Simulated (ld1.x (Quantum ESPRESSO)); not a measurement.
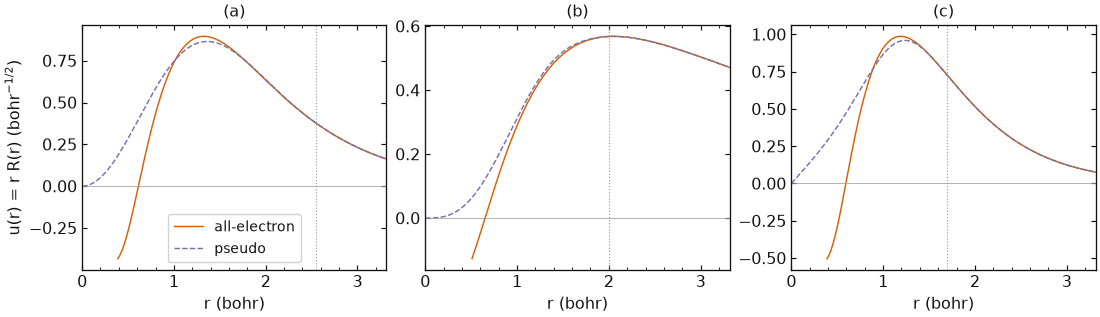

All-electron valence functions (solid) with their pseudo partners (dashed). Dotted lines mark the matching radii. The all-electron curves start outside the innermost oscillations, which aren't drawn.

ld1.x (Quantum ESPRESSO) 7.5, PBE, scalar-relativistic. The levels are (a) -25.81 eV, (b) -3.89 eV, (c) -43.90 eV.

> Which element and which shells are these?

Strontium (Sr), core [Ar] 3d10, valence 4s2 4p6 4d0 5s1.5 5p0 (charge +0.5): (a) 4p, (b) 4d, (c) 4s.

> Are the pseudo-waves norm-conserving?

Yes. The RRKJ scheme keeps the all-electron norm inside the radius.

The potential isn't sound: its ghost test gives ghost state below the valence levels: d at -22731.5 eV; the pseudo-atom misses its own reference levels by up to 0.15 eV.

The run behind this needed 2.2 s (wall time) on one thread (processor not recorded).
